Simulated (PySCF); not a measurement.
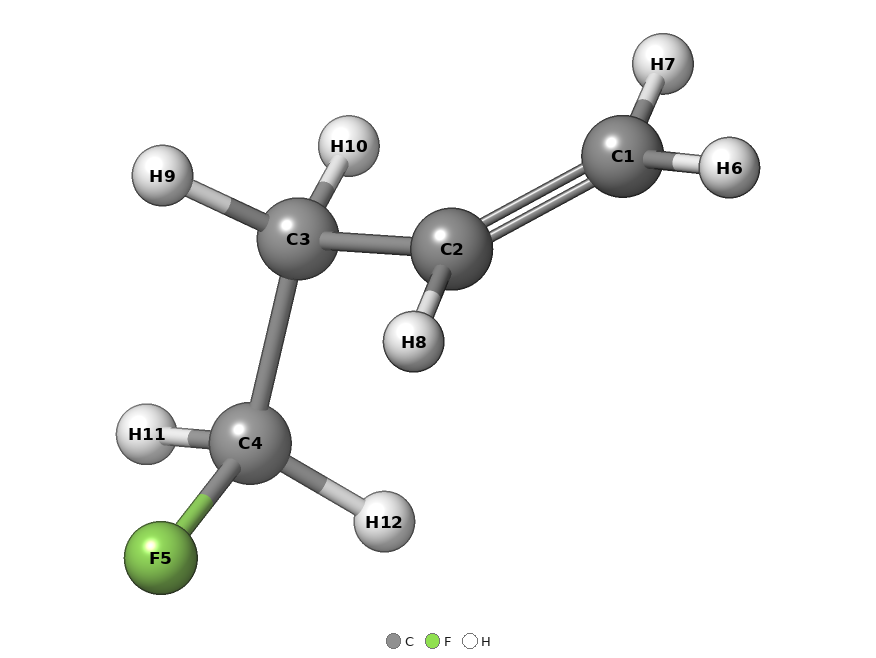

Geometry: an end point of a reaction path computed with GFN2-xTB. Level of theory: B3LYP/pcJ-1 indirect spin-spin coupling, non-relativistic, gas phase (PySCF 2.14.0). Isotopes: 13C, 19F, 1H.

Give the spin–spin coupling constants of these pairs, with the number of bonds between them: C4/F5, C3/F5, F5/H12, F5/H11, C2/F5, F5/H9, F5/H10.

| pair | bonds apart | J (Hz) |
| --- | --- | --- |
| C4, F5 | 1 | −226.8 |
| C3, F5 | 2 | 17.6 |
| F5, H12 | 2 | 53.8 |
| F5, H11 | 2 | 52.8 |
| C2, F5 | 3 | 1.6 |
| F5, H9 | 3 | 14.8 |
| F5, H10 | 3 | 42.3 |

Density functionals are unreliable for couplings to fluorine, so those rows may be far off.

Run time: the B3LYP/pcJ-1 indirect spin-spin coupling run behind this took 19 s (wall time) on one thread of Intel Xeon Platinum 8488C. Shared host.
